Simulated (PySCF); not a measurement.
## Geometry relaxation of CH$_{7}$GeN

CH$_{7}$GeN, SMILES [CH3][GeH2][NH2], computed with PBE0-D3(BJ)/def2-SVPD geometry optimisation, gas phase (PySCF 2.14.0).

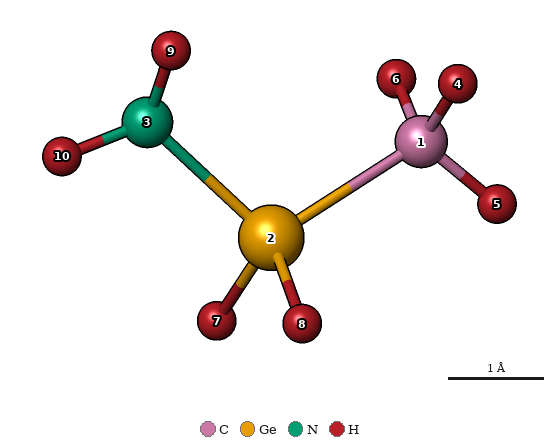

Figure 1. The starting structure (ball-and-stick view, seen at a tilt; atoms are numbered from 1 in the order of the input). Sticks mark near contacts. Bond lengths as drawn: C–Ge 1.96 Å, C–H 1.09 Å, Ge–H 1.50 to 1.52 Å, Ge–N 1.82 Å and H–N 1.01 Å.

### The input
```
{"job": {"xc": "PBE0", "basis": "def2-SVPD", "d3": "d3bj", "grid": 2, "kind": "geom"}, "charge": 0, "multiplicity": 1}
C      1.389771    -0.294674    -0.368545
Ge    -0.513199     0.160861    -0.502297
N     -1.117103     0.394210     1.194616
H      1.521800    -1.258220     0.118044
H      1.857672    -0.346679    -1.347177
H      1.910197     0.455413     0.220877
H     -0.767172     1.477321    -1.179113
H     -1.276178    -0.894383    -1.285310
H     -0.921181    -0.355036     1.843366
H     -2.084607     0.661187     1.305540
```

The first line tells a small driver script what to run in PySCF; the rest is the geometry in Å.

Launch command:
```bash
OMP_NUM_THREADS=1 python <driver script> task.json out
```

### Output
```
step   0  E = -2173.38362340  max force = 0.013819
step   1  E = -2173.38533746  max force = 0.004612
step   2  E = -2173.38548485  max force = 0.000598
step   3  E = -2173.38549085  max force = 0.000303
optimisation converged
```

### Trajectory as extended XYZ (Å, eV, eV/Å), 4 frames, from step=0 to step=3
```
10
Properties=species:S:1:pos:R:3:forces:R:3 step=0 energy=-59140.78075
C     1.3898   -0.2947   -0.3685   -0.5846   0.1460  -0.0393
Ge   -0.5132    0.1609   -0.5023    0.7106  -0.2436  -0.0401
N    -1.1171    0.3942    1.1946   -0.1093   0.0301   0.6075
H     1.5218   -1.2582    0.1180   -0.0002  -0.3757   0.1837
H     1.8577   -0.3467   -1.3472    0.1379  -0.0207  -0.4219
H     1.9102    0.4554    0.2209    0.1561   0.3199   0.2309
H    -0.7672    1.4773   -1.1791   -0.0112   0.6433  -0.3762
H    -1.2762   -0.8944   -1.2853   -0.2018  -0.4654  -0.2572
H    -0.9212   -0.3550    1.8434    0.0528  -0.1300   0.1263
H    -2.0846    0.6612    1.3055   -0.1503   0.0963  -0.0136
10
Properties=species:S:1:pos:R:3:forces:R:3 step=1 energy=-59140.82739
C     1.3667   -0.2728   -0.3978    0.0806  -0.0225   0.0311
Ge   -0.5260    0.1578   -0.5060   -0.1673   0.0327  -0.0285
N    -1.1358    0.3641    1.2352    0.0809   0.0051  -0.2372
H     1.5149   -1.2451    0.0956   -0.0165   0.0265  -0.0120
H     1.8212   -0.3271   -1.3976   -0.0426   0.0049   0.0153
H     1.8955    0.4938    0.1865   -0.0265  -0.0097  -0.0159
H    -0.7716    1.5131   -1.2205    0.0136  -0.1633   0.1132
H    -1.2785   -0.9583   -1.3016    0.0949   0.1436   0.1116
H    -0.9824   -0.4354    1.8405   -0.0212  -0.0094   0.0033
H    -2.1011    0.6608    1.3264    0.0040  -0.0078   0.0191
10
Properties=species:S:1:pos:R:3:forces:R:3 step=2 energy=-59140.83140
C     1.3668   -0.2730   -0.3963    0.0308  -0.0060   0.0116
Ge   -0.5257    0.1569   -0.5054   -0.0085   0.0071  -0.0043
N    -1.1328    0.3641    1.2268    0.0091  -0.0109  -0.0286
H     1.5143   -1.2444    0.0971   -0.0049   0.0032  -0.0013
H     1.8158   -0.3271   -1.3976   -0.0078  -0.0014  -0.0032
H     1.8939    0.4951    0.1861   -0.0061   0.0023  -0.0054
H    -0.7748    1.5035   -1.2089   -0.0022   0.0094   0.0032
H    -1.2740   -0.9500   -1.2921    0.0042  -0.0092  -0.0011
H    -0.9833   -0.4368    1.8314   -0.0159   0.0012   0.0119
H    -2.0973    0.6625    1.3197    0.0014   0.0044   0.0171
10
Properties=species:S:1:pos:R:3:forces:R:3 step=3 energy=-59140.83156
C     1.3679   -0.2730   -0.3964    0.0084   0.0006   0.0045
Ge   -0.5255    0.1564   -0.5059   -0.0008   0.0043   0.0022
N    -1.1335    0.3627    1.2260    0.0016  -0.0156  -0.0100
H     1.5152   -1.2440    0.0974   -0.0023   0.0010   0.0011
H     1.8153   -0.3274   -1.3982   -0.0034  -0.0020  -0.0023
H     1.8942    0.4962    0.1851   -0.0013   0.0024  -0.0031
H    -0.7751    1.5040   -1.2076   -0.0020   0.0055   0.0018
H    -1.2721   -0.9513   -1.2932    0.0028  -0.0070  -0.0025
H    -0.9869   -0.4378    1.8320   -0.0073   0.0021   0.0030
H    -2.0965    0.6650    1.3216    0.0043   0.0088   0.0053
```

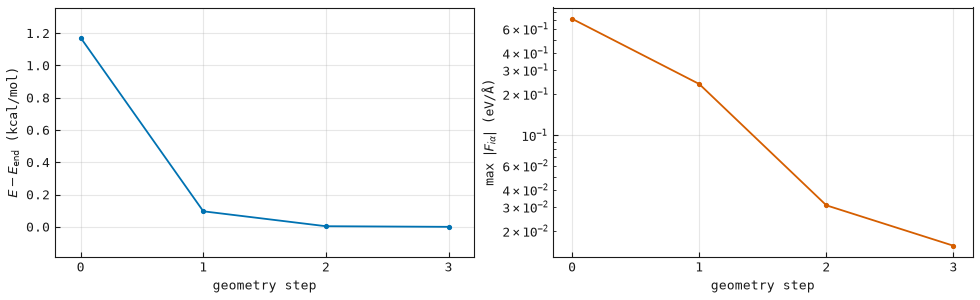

Figure 2. Progress of the relaxation, step by step (steps are counted from 0).

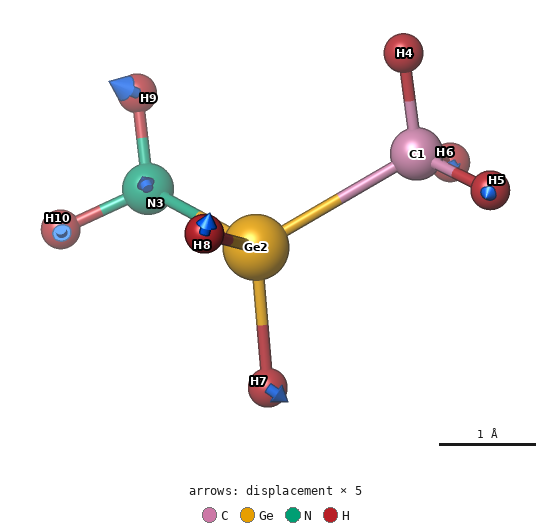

Figure 3. The starting structure with the displacements as blue arrows, magnified 5 times (ball-and-stick view, seen at a tilt). The two geometries are laid on each other by the best rigid fit. The energy falls by 1.17 kcal/mol in 3 geometry steps. Largest force component: 0.71 eV/Å at the start, 0.016 eV/Å at the end. The atom that moves furthest after the best rigid fit is H9 (0.081 Å). By element the largest moves are H 0.081 Å, N 0.038 Å, Ge 0.014 Å, C 0.011 Å. Distances before and after: Ge2–H7 1.502 → 1.540 Å, Ge2–H8 1.519 → 1.550 Å, Ge2–N3 1.816 → 1.847 Å, C1–Ge2 1.961 → 1.945 Å. (Atoms are counted from 1 in the order of the input.)

### Results in brief

- outcome: converged
- total energy: −2173.385491 hartree
- dipole moment: 0.82 D
- point group: C1
- hardware: 1 CPU thread, shared host
- wall time: 49 s
- peak memory: 0.59 GiB

Hardware: one thread of Arm Neoverse N1. The machine was shared with other jobs.
